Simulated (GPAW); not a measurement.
**Work function of B/Cu(100) at several levels**

Wanted: work functions and dipole of B/Cu(100), with the cost of each level.

Program: GPAW 26.7.0. Level of theory: GPAW, PAW setups; slab in vacuum, relaxation, in the first sound run; inputs show where later runs differ. Results are calculated unless marked as measured.

### Step 1. Starting point

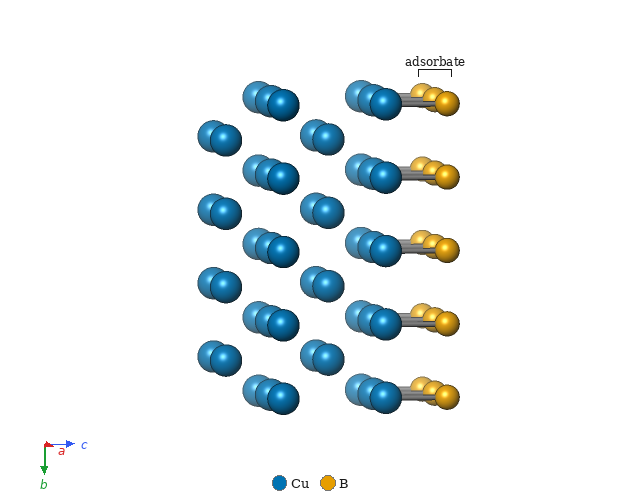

Start, viewed from the side, with the c axis across the page; copper blue, boron orange. 2×4×1 cells are drawn. Some periodic images of atoms are drawn too.

The cell holds 5 atoms: 4 Cu and 1 B. Cell: a = 2.553 Å, b = 2.553 Å, c = 23.575 Å, α = 90.0°, β = 90.0°, γ = 90.0°. Vacuum lies along c.

### Step 2. Relaxation

Forces are removed first; all later runs use this geometry. The lowest 2 atoms are held at bulk positions and keep their forces.

Contents of run.py:

```python
import json
import numpy as np
from ase import Atoms
from ase.constraints import FixAtoms
from ase.optimize import BFGS
from gpaw import GPAW, PW

slab = Atoms(
    ['Cu', 'Cu', 'Cu', 'Cu', 'B'],
    positions=[
        [1.27633, 1.27633, 8.00000],
        [0.00000, 0.00000, 9.80500],
        [1.27633, 1.27633, 11.61000],
        [0.00000, 0.00000, 13.41500],
        [0.00000, 0.00000, 15.57500]],
    cell=[[2.55266, 0.0, 0.0], [0.0, 2.55266, 0.0], [0.0, 0.0, 23.575]],
    pbc=[True, True, False])

slab.calc = GPAW(mode=PW(500), xc='PBE', kpts={'size': (12, 12, 1), 'gamma': True},
                 occupations={'name': 'fermi-dirac', 'width': 0.1}, nbands='200%',
                 convergence={'density': 1e-05}, maxiter=200,
                 poissonsolver={'dipolelayer': 'xy'},
                 symmetry={'tolerance': 1e-3, 'extra_ids': [1, 1, 0, 0, 0]}, txt='slab.txt')
result = {}
slab.set_constraint(FixAtoms([0, 1]))
path = []
opt = BFGS(slab, maxstep=0.2)
opt.attach(lambda: path.append((slab.get_potential_energy(), slab.positions.tolist(), slab.get_forces().tolist())))
result['relaxed'] = bool(opt.run(fmax=0.03, steps=40))
result['path'] = path
energy = slab.get_potential_energy()
fermi = slab.calc.get_fermi_level()
v = slab.calc.get_electrostatic_potential().mean((0, 1)) - fermi
n = slab.calc.get_pseudo_density().mean((0, 1))
L = slab.cell[2, 2]
z = np.arange(len(v)) * L / len(v)
low, high = slab.positions[:, 2].min(), slab.positions[:, 2].max()
below, above = np.interp([low - 5.8, high + 5.8], z, v)
slopes = [np.interp(x, z, np.gradient(v, z)) for x in (low - 5.8, high + 5.8)]
eps = np.array([[slab.calc.get_eigenvalues(k, s) for k in range(len(slab.calc.get_ibz_k_points()))]
                for s in range(slab.calc.get_number_of_spins())]) - fermi
top, bottom = eps[eps < 0].max(), eps[eps > 0].min()
dipole = slab.get_dipole_moment()[2]
print(f'energy {energy:.4f} eV, Fermi level {fermi:.4f} eV, dipole {dipole:.5f} e A')
print(f'potential 5.8 A off the faces, from the Fermi level: lower {below:.4f} eV, upper {above:.4f} eV')
print(f'slope of the potential there: lower {slopes[0]:.5f}, upper {slopes[1]:.5f} eV/A')
print(f'nearest levels on the mesh: {top:.4f} and {bottom:.4f} eV')
print('magnetic moment', round(slab.get_magnetic_moment(), 3))
result.update(energy=energy, fermi=fermi, dipole=dipole, below=below, above=above, slopes=slopes, edges=[top, bottom],
              z=z.tolist(), v=v.tolist(), n=n.tolist(), positions=slab.positions.tolist(),
              forces=slab.get_forces(apply_constraint=False).tolist(), moments=slab.get_magnetic_moments().tolist())
json.dump(result, open('result.json', 'w'))
```

Command:

```bash
OMP_NUM_THREADS=1 OPENBLAS_NUM_THREADS=1 python run.py
```

Output:

```text
Step          Energy          fmax
BFGS:    0      -17.309037        0.950340
BFGS:    1      -17.328719        0.844116
BFGS:    2      -17.371240        0.699122
BFGS:    3      -17.391065        0.190483
BFGS:    4      -17.393824        0.185132
BFGS:    5      -17.394602        0.167075
BFGS:    6      -17.395513        0.117217
BFGS:    7      -17.396349        0.051822
BFGS:    8      -17.396528        0.028516
energy -17.3651 eV, Fermi level -0.3057 eV, dipole -0.04226 e A
potential 5.8 A off the faces, from the Fermi level: lower 4.5480 eV, upper 5.7252 eV
slope of the potential there: lower -0.00008, upper -0.00004 eV/A
nearest levels on the mesh: -0.0127 and 0.0869 eV
magnetic moment 0.0
```

Elapsed: 16 min, on 1 thread of Arm Neoverse V2, shared host; peak memory 0.28 GiB.

Step by step:

```
step  energy less that of the first step (eV)  largest force (eV/Å)
   1                                   0.0000                0.9503
   2                                  -0.0197                0.8441
   3                                  -0.0624                0.6991
   4                                  -0.0820                0.1905
   5                                  -0.0848                0.1851
   6                                  -0.0856                0.1671
   7                                  -0.0864                0.1172
   8                                  -0.0872                0.0518
   9                                  -0.0874                0.0285
```

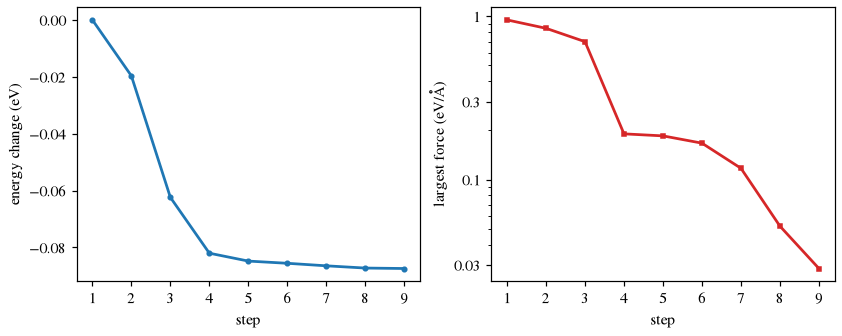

Energy and largest force along the relaxation.

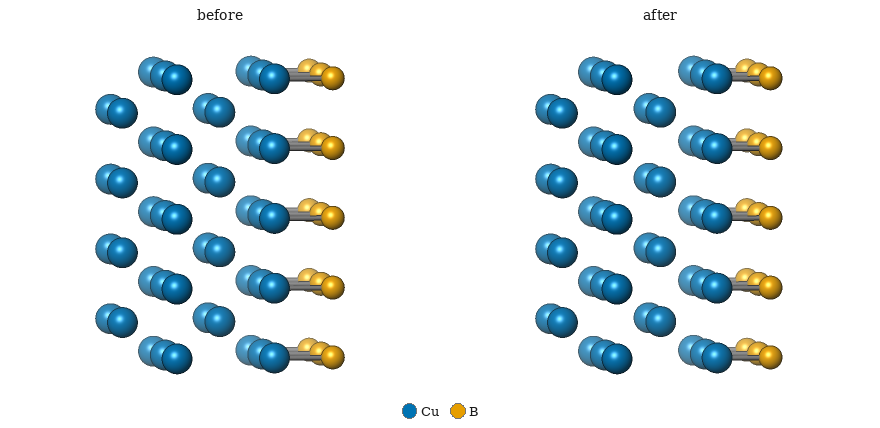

The structure before and after the relaxation, drawn at the same scale.

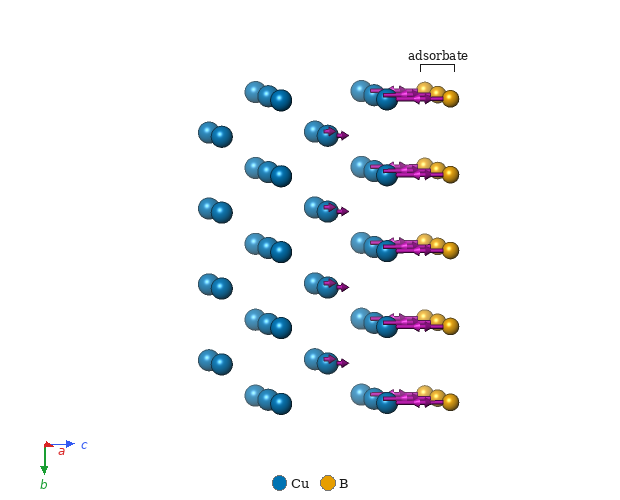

Displacements in the relaxation, exaggerated; the longest in the cell stands for 0.10 Å. 2×4×1 cells are drawn. Some periodic images of atoms are drawn too.

The atoms that moved most (Å):

```
atom     dx     dy      dz  length
 Cu4  0.000  0.000   0.097   0.097
  B5  0.000  0.000  -0.085   0.085
 Cu3  0.000  0.000   0.033   0.033
```

The relaxed structure:

```xyz
5
Lattice="2.5527 0.0000 0.0000 0.0000 2.5527 0.0000 0.0000 0.0000 23.5750" Properties=species:S:1:pos:R:3
Cu    1.2763    1.2763    8.0000
Cu    0.0000    0.0000    9.8050
Cu    1.2763    1.2763   11.6425
Cu    0.0000    0.0000   13.5118
B     0.0000    0.0000   15.4904
```

Numbers from this step:

- dipole along the normal: -0.04226 e·Å
- levels nearest the Fermi level on the mesh: -0.01266, 0.08689 eV from the Fermi level
- upper work function: 5.725 eV
- lower work function: 4.548 eV

The electrostatic potential energy of an electron (without an applied field's), less the Fermi level, planar mean oscillates, so the rows of the table below give means over windows of 1.89 Å about each position, cut where the curve ends. Its maxima inside the range that stand out by 2 % of the span (Å: eV): 8.9: -1.58, 10.8: -1.38, 12.5: -1.28, 14.6: 1.24. Its minima: 8.0: -15.8, 9.8: -16.1, 11.6: -15.9, 13.5: -16.2, 15.5: -12.1.

The electrostatic potential energy of an electron (without an applied field's), less the Fermi level, planar mean by z; means over each step:

```
z (Å)  electrostatic potential energy of an electron (without an applied field's), less the Fermi level, planar mean (eV)
 0.94                                                                                                                4.61
 2.83                                                                                                                4.55
 4.73                                                                                                                4.53
 6.62                                                                                                                2.10
 8.51                                                                                                               -7.94
10.40                                                                                                               -7.97
12.29                                                                                                               -7.83
14.18                                                                                                               -5.86
16.07                                                                                                               -2.10
17.96                                                                                                                5.64
19.85                                                                                                                5.72
21.74                                                                                                                5.73
```

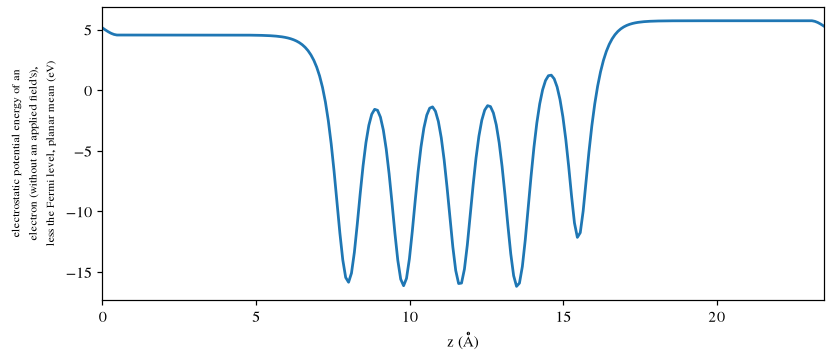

Electrostatic potential energy of an electron (without an applied field's), less the Fermi level, planar mean against z.

The pseudo valence density, planar mean oscillates, so the rows of the table below give means over windows of 1.89 Å about each position, cut where the curve ends. Its maxima inside the range that stand out by 2 % of the span (Å: e/Å³): 7.9: 2.02, 9.8: 2.12, 11.7: 2.08, 13.6: 2.04, 15.3: 0.277. Its minima: 8.9: 0.306, 10.8: 0.292, 12.6: 0.279, 14.5: 0.218.

The pseudo valence density, planar mean by z; means over each step:

```
z (Å)  pseudo valence density, planar mean (e/Å³)
 2.83                                      6.0e-6
 4.73                                      7.2e-4
 6.62                                       0.111
 8.51                                       0.928
10.40                                       0.924
12.29                                       0.907
14.18                                       0.771
16.07                                       0.171
17.96                                     0.00402
19.85                                      1.7e-5
```

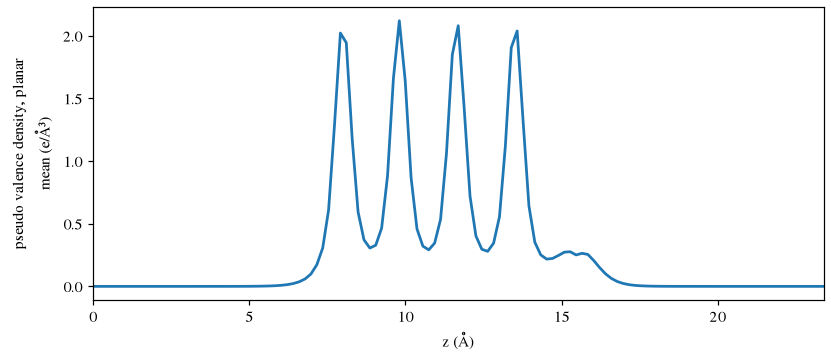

Pseudo valence density, planar mean against z.

The relaxation lowered the energy of the cell by 0.0874 eV (energies extrapolated to zero smearing; the optimiser's log prints free energies). The largest force left on a free atom is 0.029 eV/Å.

### Step 3. The slab's potential

With the geometry fixed, the planar mean of the potential gives the vacuum level on each side.

This step: GPAW, PAW setups; slab in vacuum (GPAW 26.7.0).

run.py: that of step 2 with these lines changed.

```diff
@@ -3,4 +3,2 @@
 from ase import Atoms
-from ase.constraints import FixAtoms
-from ase.optimize import BFGS
 from gpaw import GPAW, PW
@@ -12,5 +10,5 @@
         [0.00000, 0.00000, 9.80500],
-        [1.27633, 1.27633, 11.61000],
-        [0.00000, 0.00000, 13.41500],
-        [0.00000, 0.00000, 15.57500]],
+        [1.27633, 1.27633, 11.64250],
+        [0.00000, -0.00000, 13.51181],
+        [0.00000, 0.00000, 15.49044]],
     cell=[[2.55266, 0.0, 0.0], [0.0, 2.55266, 0.0], [0.0, 0.0, 23.575]],
@@ -22,10 +20,4 @@
                  poissonsolver={'dipolelayer': 'xy'},
-                 symmetry={'tolerance': 1e-3, 'extra_ids': [1, 1, 0, 0, 0]}, txt='slab.txt')
+                 symmetry={'tolerance': 1e-3}, txt='slab.txt')
 result = {}
-slab.set_constraint(FixAtoms([0, 1]))
-path = []
-opt = BFGS(slab, maxstep=0.2)
-opt.attach(lambda: path.append((slab.get_potential_energy(), slab.positions.tolist(), slab.get_forces().tolist())))
-result['relaxed'] = bool(opt.run(fmax=0.03, steps=40))
-result['path'] = path
 energy = slab.get_potential_energy()
```

Output:

```text
energy -17.3651 eV, Fermi level -0.3056 eV, dipole -0.04243 e A
potential 5.8 A off the faces, from the Fermi level: lower 4.5476 eV, upper 5.7251 eV
slope of the potential there: lower -0.00000, upper -0.00008 eV/A
nearest levels on the mesh: -0.0126 and 0.0869 eV
magnetic moment 0.0
```

Run time: 2.8 min. Hardware: 1 thread; peak memory 0.27 GiB.

This step gave:

```yaml
dipole_along_the_normal: -0.04243 e·Å
levels_nearest_the_fermi_level_on_the_mesh: -0.01262, 0.08688 eV from the Fermi level
```

The electrostatic potential energy of an electron (without an applied field's), less the Fermi level, planar mean oscillates, so the rows of the table below give means over windows of 1.89 Å about each position, cut where the curve ends. Its maxima inside the range that stand out by 2 % of the span (Å: eV): 8.9: -1.58, 10.8: -1.38, 12.5: -1.28, 14.6: 1.24. Its minima: 8.0: -15.8, 9.8: -16.1, 11.6: -15.9, 13.5: -16.2, 15.5: -12.1.

The electrostatic potential energy of an electron (without an applied field's), less the Fermi level, planar mean by z; means over each step:

(Unchanged from step 2.)

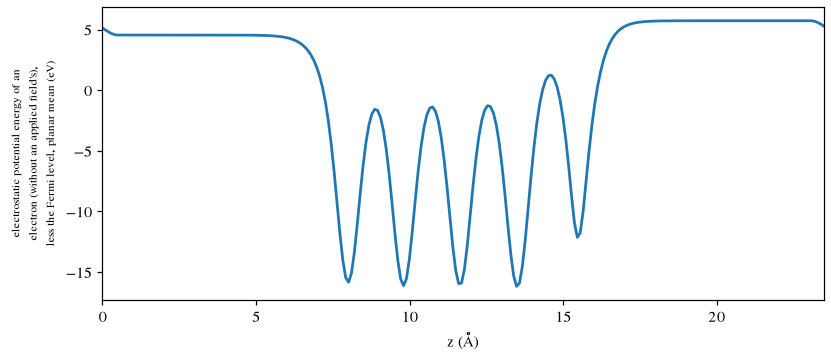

Electrostatic potential energy of an electron (without an applied field's), less the Fermi level, planar mean, plotted against z.

The pseudo valence density, planar mean oscillates, so the rows of the table below give means over windows of 1.89 Å about each position, cut where the curve ends. Its maxima inside the range that stand out by 2 % of the span (Å: e/Å³): 7.9: 2.02, 9.8: 2.12, 11.7: 2.08, 13.6: 2.04, 15.3: 0.277. Its minima: 8.9: 0.306, 10.8: 0.292, 12.6: 0.279, 14.5: 0.218.

Pseudo valence density, planar mean against z; means over each step:

```
z (Å)  pseudo valence density, planar mean (e/Å³)
 2.83                                      5.8e-6
 4.73                                      7.2e-4
 6.62                                       0.111
 8.51                                       0.928
10.40                                       0.924
12.29                                       0.907
14.18                                       0.771
16.07                                       0.171
17.96                                     0.00402
19.85                                      1.7e-5
```

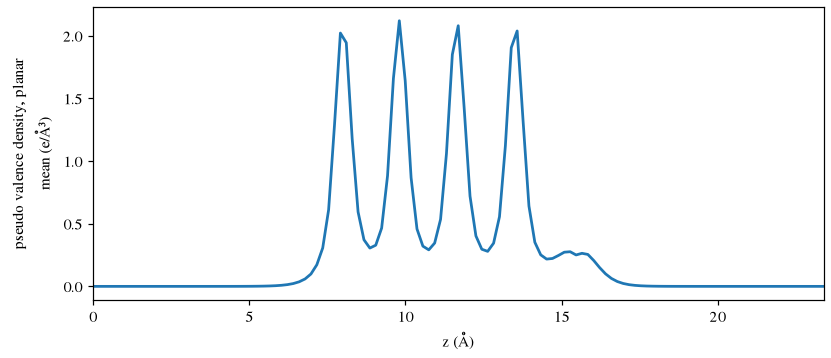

Pseudo valence density, planar mean, plotted against z.

Force by atom:

```
atom  x (eV/Å)  y (eV/Å)  z (eV/Å)    size
 Cu1    0.0000    0.0000    0.0501  0.0501
 Cu2    0.0000    0.0000   -0.0834  0.0834
 Cu3    0.0000    0.0000    0.0045  0.0045
 Cu4    0.0000    0.0000   -0.0003  0.0003
  B5    0.0000    0.0000    0.0283  0.0283
```

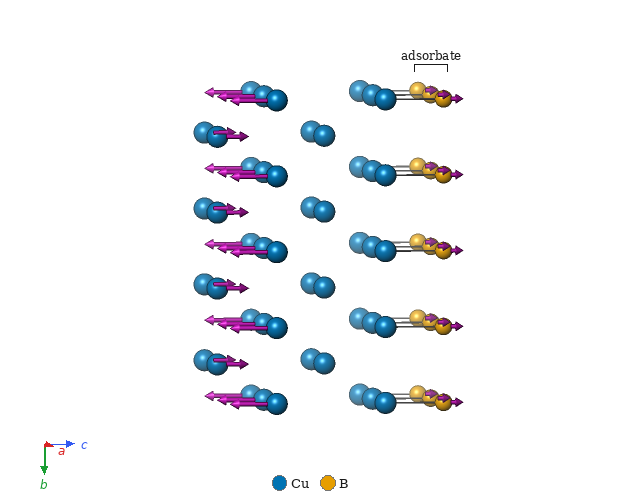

Force as arrows, the longest 0.0834 eV/Å. 2×4×1 cells are drawn. Some periodic images of atoms are drawn too.

The potential is flat to 8.0e-5 eV/Å where it is read, so the vacuum is wide enough.

### Step 4. OptPBE vdW: xc = "optPBE-vdW"

The same geometry under optPBE-vdW, to see how far the functional moves the levels against the vacuum (the van der Waals functionals take revPBE setups).

run.py: that of step 3 with these lines changed.

```diff
@@ -16,3 +16,3 @@
 
-slab.calc = GPAW(mode=PW(500), xc='PBE', kpts={'size': (12, 12, 1), 'gamma': True},
+slab.calc = GPAW(mode=PW(500), xc='optPBE-vdW', kpts={'size': (12, 12, 1), 'gamma': True},
                  occupations={'name': 'fermi-dirac', 'width': 0.1}, nbands='200%',
```

Output:

```text
energy -61.4837 eV, Fermi level -0.3798 eV, dipole -0.04186 e A
potential 5.8 A off the faces, from the Fermi level: lower 4.7023 eV, upper 5.8640 eV
slope of the potential there: lower -0.00005, upper -0.00009 eV/A
nearest levels on the mesh: -0.0366 and 0.0282 eV
magnetic moment 0.0
```

Run time: 2.9 min. Hardware: 1 thread; peak memory 0.4 GiB.

Numbers from this step:

* dipole along the normal: -0.04186 e·Å
* levels nearest the Fermi level on the mesh: -0.03661, 0.02822 eV from the Fermi level
* upper work function: 5.864 eV
* lower work function: 4.702 eV

The electrostatic potential energy of an electron (without an applied field's), less the Fermi level, planar mean oscillates, so the rows of the table below give means over windows of 1.89 Å about each position, cut where the curve ends. Its maxima inside the range that stand out by 2 % of the span (Å: eV): 8.9: -1.69, 10.8: -1.48, 12.5: -1.37, 14.6: 1.16. Its minima: 8.0: -15.8, 9.8: -16.1, 11.6: -15.9, 13.5: -16.1, 15.5: -12.1.

The electrostatic potential energy of an electron (without an applied field's), less the Fermi level, planar mean by z; means over each step:

```
z (Å)  electrostatic potential energy of an electron (without an applied field's), less the Fermi level, planar mean (eV)
 0.94                                                                                                                4.76
 2.83                                                                                                                4.70
 4.73                                                                                                                4.68
 6.62                                                                                                                2.16
 8.51                                                                                                               -7.98
10.40                                                                                                               -8.01
12.29                                                                                                               -7.86
14.18                                                                                                               -5.88
16.07                                                                                                               -2.05
17.96                                                                                                                5.77
19.85                                                                                                                5.86
21.74                                                                                                                5.86
```

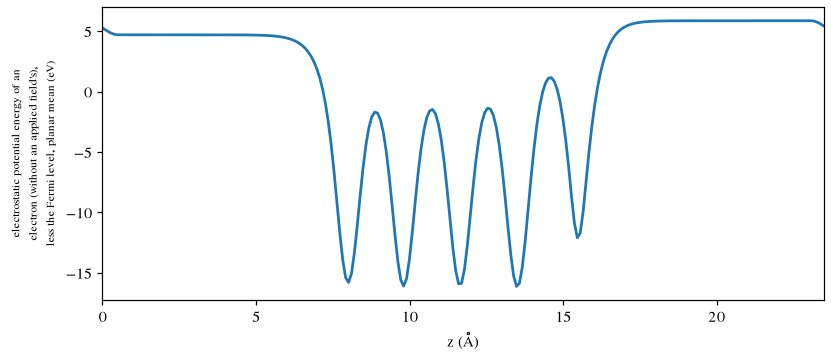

Electrostatic potential energy of an electron (without an applied field's), less the Fermi level, planar mean, plotted against z.

The pseudo valence density, planar mean oscillates, so the rows of the table below give means over windows of 1.89 Å about each position, cut where the curve ends. Its maxima inside the range that stand out by 2 % of the span (Å: e/Å³): 7.9: 2.03, 9.8: 2.13, 11.7: 2.09, 13.6: 2.05, 15.3: 0.278. Its minima: 8.9: 0.302, 10.8: 0.288, 12.6: 0.276, 14.5: 0.214.

Pseudo valence density, planar mean against z; means over each step:

```
z (Å)  pseudo valence density, planar mean (e/Å³)
 2.83                                      9.3e-6
 4.73                                      8.5e-4
 6.62                                       0.110
 8.51                                       0.928
10.40                                       0.924
12.29                                       0.907
14.18                                       0.771
16.07                                       0.171
17.96                                     0.00419
19.85                                      2.4e-5
```

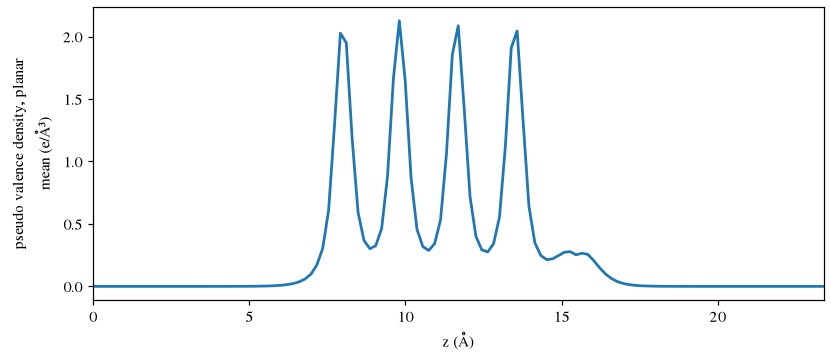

Pseudo valence density, planar mean against z.

Force by atom:

```
atom  x (eV/Å)  y (eV/Å)  z (eV/Å)   size
 Cu1     0.000     0.000    -0.260  0.260
 Cu2     0.000     0.000    -0.043  0.043
 Cu3     0.000     0.000     0.018  0.018
 Cu4     0.000     0.000     0.022  0.022
  B5     0.000     0.000     0.264  0.264
```

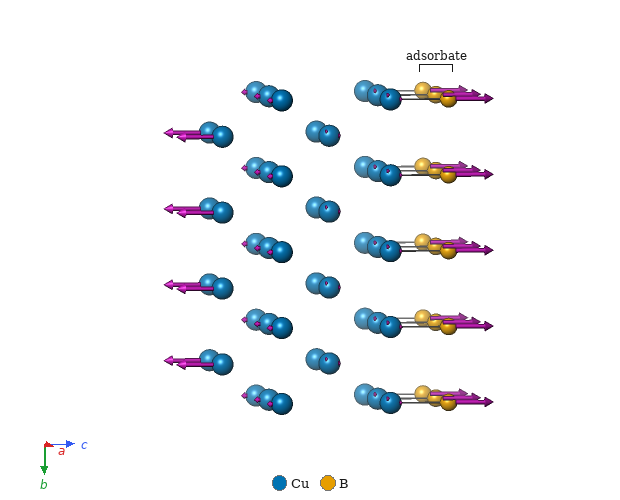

Force as arrows, the longest 0.264 eV/Å. 2×4×1 cells are drawn. Some periodic images of atoms are drawn too.

The upper face's work function is 5.864 eV, against 5.725 eV in the first plane-wave PBE run at this geometry.

(Part 1 of 3 ends here.)

[Logs are printed without paths, hosts, clocks, repeated set-up lines and the standing remarks that a program may print on its own settings, such as how far it seeks lower states.]

[Hosts, paths, dates, database ids (printed as entryN), source tags and the programs' standing remarks are cut or masked in the printed files.]
